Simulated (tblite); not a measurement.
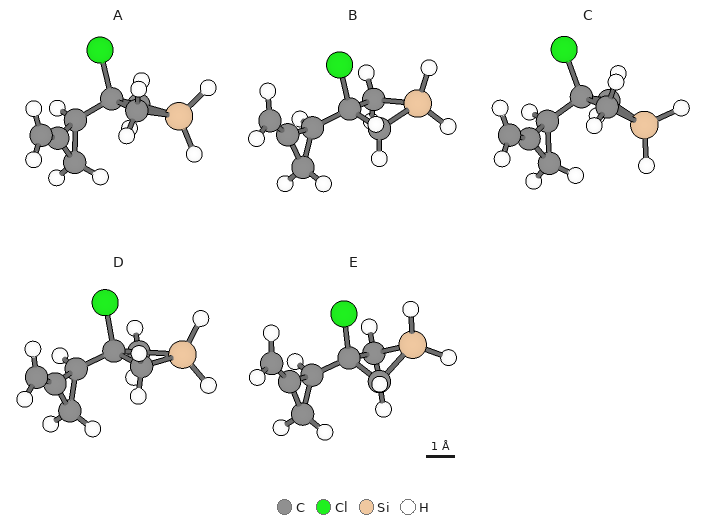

5 geometries from one relaxation of C7H11ClSi, in shuffled order. The picture is a ball-and-stick view, seen at a tilt.

These are results of GFN2-xTB geometry optimisation, gas phase (tblite 0.8.0), not measurements. 

Put them in the order of the run, from the start to the converged end.

E, B, D, A, C. They are steps 0, 33, 98, 130, 163, at +1.503 eV, +0.130 eV, +0.069 eV, +0.038 eV relative to the last. The energy falls by 1.503 eV in 163 geometry steps. The atom that moves furthest after the best rigid fit is an H atom (2.39 Å). Largest moves by element: H 2.39 Å, C 1.14 Å, Cl 1.08 Å, Si 0.99 Å. Some distances before and after: Cl–Si 2.802 → 3.945 Å, C–Si 1.866 → 1.911 Å, C–C 1.346 → 1.307 Å, C–H 1.120 → 1.081 Å. Bond angles that change, for instance: C–C–C 87.6° → 100.2°, Si–C–H 109.6° → 119.6°, H–C–H 117.3° → 107.6°. Among other motions, torsion angles change about C–C by about 60°, C–C by about 60°, C–Si by about 50°.

The GFN2-xTB geometry optimisation behind this (20 atoms in its input) took 2.9 s of wall time on one thread of Arm Neoverse N1, with a peak memory of 0.18 GiB. The host was shared with other jobs.
